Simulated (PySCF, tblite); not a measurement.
# CH₁₂Ge₂OSi₃: geometry, infrared bands and NMR shifts

What infrared bands and NMR shifts should CH₁₂Ge₂OSi₃ (`[SiH3][Ge@@H]1[CH2][GeH2][SiH2]O[SiH2]1`) show?

The runs use tblite 0.8.0 and PySCF 2.14.0, with density-fitted response routines of our own; the level of theory stands in each step. All values are computed, except where a source is named. Atoms count from 0, in the outputs and in this text.

## Step 1: Starting geometry

19 atoms, charge 0, multiplicity 1; geometry from: force field or distance geometry start.

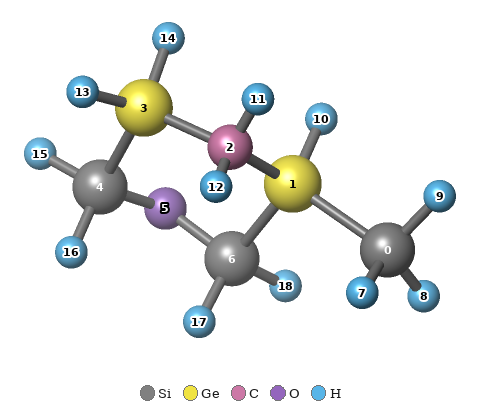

As it starts; silicon grey, germanium yellow, carbon pink, oxygen purple, hydrogen blue, atoms numbered.

## Step 2: Geometry optimisation with GFN2-xTB

What the job is given:

```
{"job": {"kind": "relax", "xc": "GFN2-xTB", "basis": "xTB"}, "charge": 0, "multiplicity": 1}
Si     3.174500    -0.113200     0.049000
Ge     0.958100    -0.041800    -0.686200
C      0.143800     1.607500    -0.116800
Ge    -1.774700     1.447400    -0.489900
Si    -2.611600    -0.598200     0.218400
O     -1.759000    -1.918000    -0.489600
Si    -0.147800    -1.904400     0.140700
H      3.313600     0.459800     1.397200
H      3.713200    -1.473200    -0.002900
H      3.931300     0.716600    -0.884900
H      0.864500    -0.134200    -2.229900
H      0.506400     2.397400    -0.810900
H      0.343500     1.894000     0.931900
H     -2.581700     2.566500     0.190700
H     -1.930700     1.494700    -2.026600
H     -4.010200    -0.749800    -0.189100
H     -2.566400    -0.645200     1.690700
H     -0.169600    -1.895500     1.624200
H      0.592900    -3.101400    -0.308200
```

Command:

```
> OMP_NUM_THREADS=1 python probes_run.py task.json out
```

This one command runs all jobs of the session in turn.

The log of the run:

```text
step      E/eV     max force
  0    -583.52129    2.778
  1    -583.72894    1.894
  2    -583.88353    0.943
  3    -583.93278    0.788
  4    -584.03637    0.618
  5    -584.06823    0.523
  6    -584.14703    0.382
  7    -584.17035    0.370
  8    -584.20736    0.396
  9    -584.23387    0.381
 10    -584.26237    0.345
 11    -584.28197    0.290
 12    -584.29898    0.385
 13    -584.31479    0.396
 14    -584.33062    0.305
 15    -584.34206    0.239
 16    -584.34940    0.179
 17    -584.35542    0.191
 18    -584.36229    0.226
 19    -584.37089    0.282
 20    -584.37932    0.247
 21    -584.38521    0.189
 22    -584.38895    0.146
 23    -584.39221    0.127
 24    -584.39595    0.175
 25    -584.40012    0.185
 26    -584.40423    0.155
 27    -584.40814    0.137
 28    -584.41215    0.218
 29    -584.41627    0.225
 30    -584.42037    0.193
 31    -584.42421    0.177
 32    -584.42732    0.158
 33    -584.42971    0.137
 34    -584.43147    0.094
 35    -584.43278    0.073
 36    -584.43408    0.111
 37    -584.43572    0.134
 38    -584.43762    0.158
 39    -584.43988    0.125
 40    -584.44200    0.108
 41    -584.44373    0.119
 42    -584.44517    0.094
 43    -584.44670    0.086
 44    -584.44811    0.091
 45    -584.44975    0.121
 46    -584.45185    0.156
 47    -584.45465    0.150
 48    -584.45680    0.157
 49    -584.45855    0.101
 50    -584.45947    0.073
 51    -584.46046    0.055
 52    -584.46098    0.052
 53    -584.46194    0.061
 54    -584.46263    0.056
 55    -584.46314    0.043
 56    -584.46336    0.026
 57    -584.46348    0.037
 58    -584.46362    0.036
 59    -584.46382    0.038
 60    -584.46405    0.041
 61    -584.46418    0.025
 62    -584.46427    0.018
 63    -584.46433    0.015
 64    -584.46439    0.016
 65    -584.46444    0.017
 66    -584.46448    0.017
 67    -584.46452    0.015
 68    -584.46457    0.015
 69    -584.46463    0.022
 70    -584.46471    0.032
 71    -584.46481    0.031
 72    -584.46490    0.018
 73    -584.46495    0.014
 74    -584.46498    0.012
 75    -584.46502    0.015
 76    -584.46507    0.021
 77    -584.46517    0.028
 78    -584.46527    0.026
 79    -584.46535    0.017
 80    -584.46539    0.011
 81    -584.46542    0.019
 82    -584.46547    0.025
 83    -584.46554    0.029
 84    -584.46563    0.028
 85    -584.46569    0.017
 86    -584.46573    0.018
 87    -584.46577    0.018
 88    -584.46582    0.023
 89    -584.46591    0.031
 90    -584.46603    0.033
 91    -584.46615    0.027
 92    -584.46624    0.018
 93    -584.46628    0.014
 94    -584.46631    0.013
 95    -584.46634    0.016
 96    -584.46638    0.016
 97    -584.46640    0.012
 98    -584.46642    0.008
```

Hardware: 1 thread of Intel Xeon at 2.50GHz, shared host.

Along the way: (not every step is listed)

```csv
step,energy from step 0 (eV),largest force (eV/Å)
0,0.0000,2.7777
1,-0.2076,1.8938
2,-0.3622,0.9433
3,-0.4115,0.7884
4,-0.5151,0.6177
5,-0.5469,0.5230
6,-0.6257,0.3818
7,-0.6491,0.3697
8,-0.6861,0.3964
16,-0.8281,0.1789
24,-0.8747,0.1746
32,-0.9060,0.1583
40,-0.9207,0.1077
48,-0.9355,0.1571
56,-0.9421,0.0263
64,-0.9431,0.0156
72,-0.9436,0.0177
80,-0.9441,0.0115
88,-0.9445,0.0227
93,-0.9450,0.0139
94,-0.9450,0.0128
95,-0.9450,0.0158
96,-0.9451,0.0161
97,-0.9451,0.0117
98,-0.9451,0.0078
```

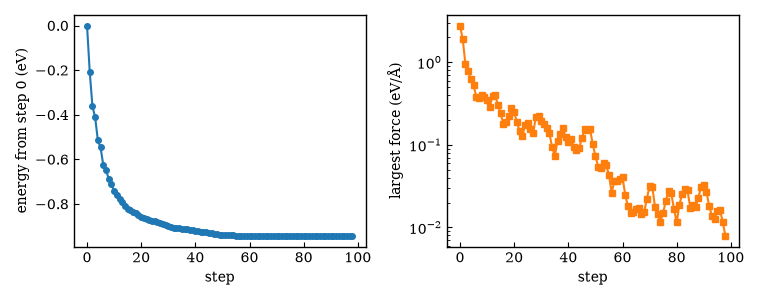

Energy and force, step by step.

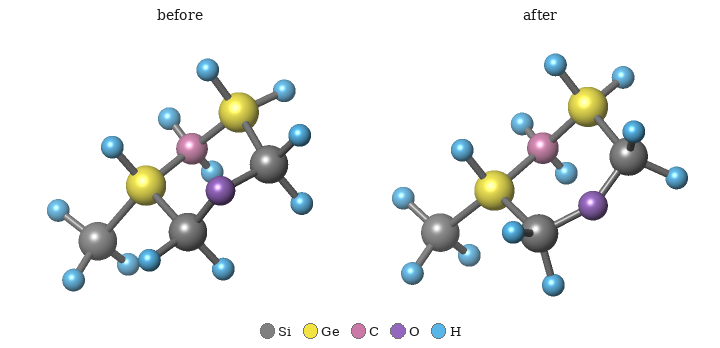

Before and after, at one scale.

Close pairs (by a distance rule), those that changed most:

| bond | before (Å) | after (Å) | change (Å) |
| --- | --- | --- | --- |
| O5–Si6 | 1.730 | 1.626 | -0.104 |
| Si4–O5 | 1.723 | 1.625 | -0.098 |
| Ge1–C2 | 1.925 | 2.004 | +0.078 |
| Ge1–Si6 | 2.319 | 2.359 | +0.040 |
| Ge3–H14 | 1.545 | 1.515 | -0.031 |
| C2–H11 | 1.112 | 1.091 | -0.021 |
| C2–Ge3 | 1.961 | 1.982 | +0.021 |
| Si0–Ge1 | 2.336 | 2.356 | +0.019 |

The end geometry stands in the next job.

## Step 3: Harmonic vibrations with GFN2-xTB

What the job is given:

```
{"job": {"kind": "ir", "xc": "GFN2-xTB", "basis": "xTB"}, "charge": 0, "multiplicity": 1}
Si     3.364817     0.084832    -0.065895
Ge     1.079575    -0.209663    -0.555888
C      0.114870     1.479579    -0.076082
Ge    -1.808373     1.417448    -0.549828
Si    -2.847075    -0.485413     0.320592
O     -1.695786    -1.618379     0.499580
Si    -0.156145    -2.062123     0.221585
H      3.543332     0.679526     1.262255
H      4.081021    -1.193241    -0.073406
H      4.020974     0.969957    -1.029921
H      0.959290    -0.222423    -2.086574
H      0.598071     2.334130    -0.553119
H      0.201595     1.635355     1.002394
H     -2.423433     2.739491    -0.116674
H     -1.879540     1.532689    -2.058565
H     -3.840890    -1.078701    -0.573254
H     -3.374597    -0.297178     1.672399
H      0.303917    -2.549509     1.524036
H     -0.251428    -3.147125    -0.755932
```

The log of the run:

```text
mode    cm-1     km/mol
  1      17.4      0.13
  2      23.6      0.02
  3      51.8      3.34
  4      63.1      0.33
  5      68.4      0.97
  6     109.2      0.93
  7     127.5      0.46
  8     144.0      0.20
  9     246.4     22.36
 10     309.2     16.58
 11     328.7     19.35
 12     366.4     15.21
 13     375.0      7.82
 14     401.6     15.20
 15     434.3     23.84
 16     441.9     38.15
 17     445.8     16.59
 18     492.2      8.57
 19     554.4      3.95
 20     577.0      2.57
 21     587.8     21.19
 22     606.6     12.09
 23     610.9     17.08
 24     614.9     50.30
 25     632.0    569.50
 26     654.0    421.96
 27     702.9    400.03
 28     737.4    495.07
 29     757.8    127.45
 30     770.4    208.45
 31     773.3    324.77
 32     788.9    208.77
 33     791.8    264.39
 34     799.4    164.82
 35     873.8    205.25
 36     979.0      1.93
 37    1048.4    532.05
 38    1070.9     32.74
 39    1431.6      0.24
 40    1763.7    417.72
 41    1833.6    544.20
 42    1915.6    560.83
 43    2218.8     42.24
 44    2225.1    248.25
 45    2228.7     46.88
 46    2234.0    329.67
 47    2238.2    578.30
 48    2243.6    428.40
 49    2244.1    427.26
 50    2918.7     45.87
 51    2938.1     28.25
```

Hardware: 1 thread of Intel Xeon at 2.50GHz, shared host.

The strongest bands and the atoms that carry them (share of the mass-weighted mode):

| cm⁻¹ | km/mol | atoms |
| --- | --- | --- |
| 632 | 569.5 | H10 54 %, C2 15 % |
| 737 | 495.1 | H10 26 %, C2 17 %, H14 15 %, H12 10 % |
| 1048 | 532.0 | O5 75 % |
| 1834 | 544.2 | H13 77 %, H14 22 % |
| 1916 | 560.8 | H14 76 %, H13 22 % |
| 2238 | 578.3 | H16 81 % |
| 2244 | 428.4 | H9 71 %, H15 18 % |
| 2244 | 427.3 | H15 68 %, H9 15 % |

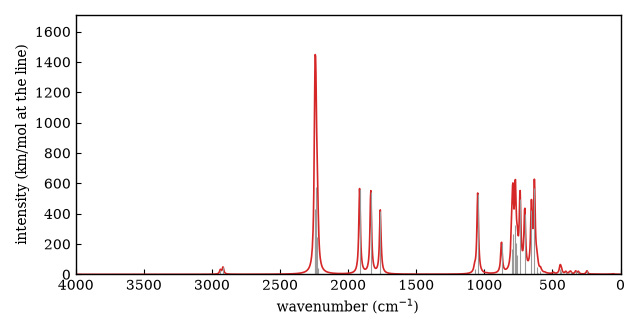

The infrared spectrum from these modes, unscaled. Lines are broadened to a width of 14 cm⁻¹ (Lorentzian).

## Step 4: NMR shieldings: PBE0/pcSseg-1

The job, as its differences from that of step 3:

```diff
@@ -1,2 +1,2 @@
-{"job": {"kind": "ir", "xc": "GFN2-xTB", "basis": "xTB"}, "charge": 0, "multiplicity": 1}
+{"job": {"kind": "nmr", "xc": "PBE0", "basis": "pcSseg-1"}, "charge": 0, "multiplicity": 1}
 Si     3.364817     0.084832    -0.065895
```

With the program's defaults for keys left out, this is: GIAO PBE0/pcSseg-1 NMR shielding, non-relativistic, gas phase.

The log of the run:

```text
coarse grid: 74096 points
cycle   1  E = -5141.4121433159  dE = -8.324e-01  |g| = 1.422e+00  |ddm| = 4.305e+00
cycle   2  E = -5141.0498328058  dE =  3.623e-01  |g| = 1.894e+00  |ddm| = 2.214e+00
cycle   3  E = -5141.5816983970  dE = -5.319e-01  |g| = 3.789e-01  |ddm| = 1.820e+00
cycle   4  E = -5141.6069469320  dE = -2.525e-02  |g| = 9.225e-02  |ddm| = 3.317e-01
cycle   5  E = -5141.6077724253  dE = -8.255e-04  |g| = 1.953e-02  |ddm| = 7.539e-02
cycle   6  E = -5141.6078455775  dE = -7.315e-05  |g| = 6.825e-03  |ddm| = 2.514e-02
cycle   7  E = -5141.6078574058  dE = -1.183e-05  |g| = 1.870e-03  |ddm| = 8.065e-03
cycle   8  E = -5141.6078583316  dE = -9.258e-07  |g| = 2.566e-04  |ddm| = 2.836e-03
final grid: 148736 points
cycle   9  E = -5141.6078228953  dE = -5.607e-08  |g| = 3.085e-04  |ddm| = 1.990e-03
cycle  10  E = -5141.6078228788  dE =  1.654e-08  |g| = 4.197e-04  |ddm| = 9.303e-04
cycle  11  E = -5141.6078229224  dE = -4.361e-08  |g| = 4.461e-05  |ddm| = 4.635e-04
cycle  12  E = -5141.6078229229  dE = -5.548e-10  |g| = 1.003e-05  |ddm| = 6.217e-05
converged SCF energy = -5141.6078229229

GIAO shielding tensors (ppm)
atom      isotropic    diamagn.    paramagn.     s11        s22        s33       span
  0 Si     457.282     880.274    -422.992    439.005    453.253    479.587     40.582
  1 Ge    1635.616    2762.747   -1127.132   1558.359   1609.578   1738.910    180.552
  2 C      197.857     256.610     -58.753    192.745    195.783    205.041     12.296
  3 Ge    1605.743    2758.713   -1152.970   1515.865   1585.302   1716.063    200.199
  4 Si     374.922     878.791    -503.869    317.770    353.764    453.233    135.463
  5 O      341.740     400.985     -59.245    228.349    394.138    402.732    174.383
  6 Si     373.361     879.213    -505.852    309.907    358.874    451.301    141.394
  7 H       28.196      28.617      -0.421     24.073     26.406     34.109     10.036
  8 H       28.224      28.157       0.066     23.961     25.747     34.964     11.003
  9 H       28.082      28.487      -0.404     23.988     25.836     34.423     10.435
 10 H       27.796      32.797      -5.001     21.259     23.713     38.415     17.157
 11 H       31.311      33.127      -1.815     24.237     29.652     40.045     15.808
 12 H       31.451      34.319      -2.868     25.139     29.810     39.405     14.266
 13 H       27.832      29.710      -1.877     20.835     22.162     40.500     19.664
 14 H       27.926      30.969      -3.042     21.340     23.299     39.140     17.800
 15 H       26.020      27.154      -1.134     21.873     24.376     31.810      9.937
 16 H       26.017      27.673      -1.656     21.854     24.468     31.730      9.876
 17 H       26.020      28.651      -2.631     21.401     25.220     31.440     10.039
 18 H       25.992      28.230      -2.238     21.607     24.739     31.629     10.022
```

Run time: 2.7 min. Hardware: 1 thread of Intel Xeon at 2.50GHz, shared host; peak memory 1.2 GiB.

The references, computed at this level on geometries of the same kind, shield at (ppm): ¹H TMS 31.72, ¹³C TMS 186.9, ²⁹Si TMS 349.2, ¹⁷O H2O 336.1, ⁷³Ge GeMe4 1331. Their shielding less the atom's gives the shift. The references are single molecules in the gas phase, so shifts against H2O, NH3, PH3, H3PO4 or CFCl3 are not on the usual liquid scales and can be off by tens of ppm. Atoms listed in one row are averaged.

```csv
atoms,environment,σ (ppm),δ (ppm)
C2,sp3 CH2 bonded to 2 Ge,197.9,-10.9
H18,"hydrogen on a silicon bonded to Ge, O, in a 6-membered ring",25.99,5.73
H16,"hydrogen on a silicon bonded to Ge, O, in a 6-membered ring",26.02,5.70
H15,"hydrogen on a silicon bonded to Ge, O, in a 6-membered ring",26.02,5.70
H17,"hydrogen on a silicon bonded to Ge, O, in a 6-membered ring",26.02,5.70
H10,"hydrogen on a germanium bonded to C, 2 Si, in a 6-membered ring",27.80,3.92
H13,"hydrogen on a germanium bonded to C, Si, in a 6-membered ring",27.83,3.88
H14,"hydrogen on a germanium bonded to C, Si, in a 6-membered ring",27.93,3.79
"H7, H8, H9",hydrogen on a silicon bonded to Ge,28.17,3.55
H11,hydrogen on an sp3 CH2 bonded to 2 Ge,31.31,0.41
H12,hydrogen on an sp3 CH2 bonded to 2 Ge,31.45,0.27
Si6,"silicon bonded to Ge, O, 2 H, in a 6-membered ring",373.4,-24.2
Si4,"silicon bonded to Ge, O, 2 H, in a 6-membered ring",374.9,-25.8
Si0,"silicon bonded to Ge, 3 H",457.3,-108.1
Ge3,"germanium bonded to C, Si, 2 H, in a 6-membered ring",1606,-275
Ge1,"germanium bonded to C, 2 Si, H, in a 6-membered ring",1636,-305
O5,"oxygen bonded to 2 Si, in a 6-membered ring",341.7,-5.7
```

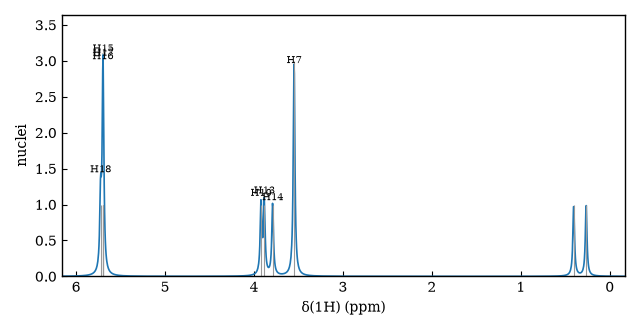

¹H lines at the computed shifts, without couplings. Lines are broadened to a width of 0.02 ppm (Lorentzian).

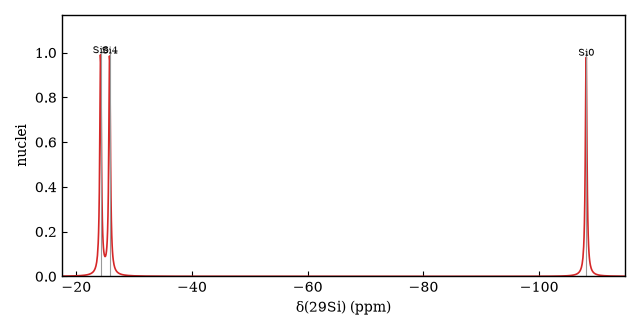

²⁹Si lines at the computed shifts, without couplings. Lines are broadened to a width of 0.34 ppm (Lorentzian).

The run also stored atomic charges by several schemes (e):

```
atoms  Mulliken    IAO  Hirshfeld  ESP fit
  Si0      0.42   0.32       0.21     0.15
  Ge1     -0.39   0.16       0.16     0.11
   C2     -0.72  -0.70      -0.23    -0.29
  Ge3     -0.07   0.30       0.22     0.13
  Si4      0.82   0.76       0.32     0.44
   O5     -0.73  -0.88      -0.30    -0.36
  Si6      0.87   0.77       0.32     0.42
```

Mulliken charges:

Si0 0.42; Ge1 -0.39; C2 -0.72; Ge3 -0.07; Si4 0.82; O5 -0.73; Si6 0.87; H7 -0.07; H8 -0.07; H9 -0.06; H10 0.05; H11 0.17; H12 0.16; H13 0.01; H14 0.01; H15 -0.10; H16 -0.10; H17 -0.11; H18 -0.10

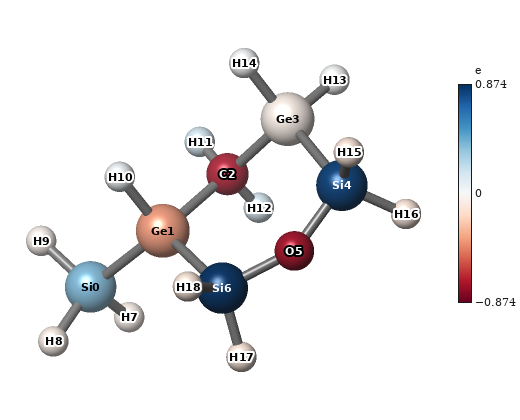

Mulliken charges, as colours on the atoms.

Mayer bond orders: Si0–Ge1 0.90, Ge1–C2 0.93, C2–Ge3 0.92, Ge3–Si4 0.87, Si4–O5 0.91, O5–Si6 0.92, Si6–Ge1 0.84.

Ring of atoms Ge1, C2, Ge3, Si4, O5, Si6: NICS(0) -1.0, NICS(1) -0.9, NICS(1)zz 6.5 ppm (means of both faces).

## Step 5: Outcome

| quantity | value |
| --- | --- |
| strongest single infrared mode (GFN2-xTB) | 2238 cm⁻¹, 578 km/mol |
| zero-point energy (GFN2-xTB) | 68.4 kcal/mol |
| ¹³C shifts against TMS (PBE0/pcSseg-1) | -10.9 ppm |
| ¹H shifts against TMS (PBE0/pcSseg-1, means over atoms taken as alike) | 5.73, 5.70, 5.70, 5.70, 3.92, 3.88, 3.79, 3.55, 0.41, 0.27 ppm |
| ²⁹Si shifts against TMS (PBE0/pcSseg-1) | -24.2, -25.8, -108.1 ppm |
| ⁷³Ge shifts against GeMe4 (PBE0/pcSseg-1) | -275, -305 ppm |
| ¹⁷O shifts against H2O (PBE0/pcSseg-1) | -5.7 ppm |

**Reading.** Relaxing lowered the energy by 0.945 eV in 98 steps; the close pair that moved most is O5–Si6, from 1.730 to 1.626 Å. All 51 modes are real, so the xTB geometry is a minimum. The strongest single mode, at 2238 cm⁻¹, moves mainly H16. Unscaled tight-binding wavenumbers are off by several per cent, some by more. Its intensities can rank the bands wrongly. At PBE0/pcSseg-1: Shielding is most anisotropic at Ge3 (span 200 ppm, paramagnetic term -1153 ppm). Spin-orbit coupling is left out, which matters for shieldings and couplings at and beside the heavy atoms.
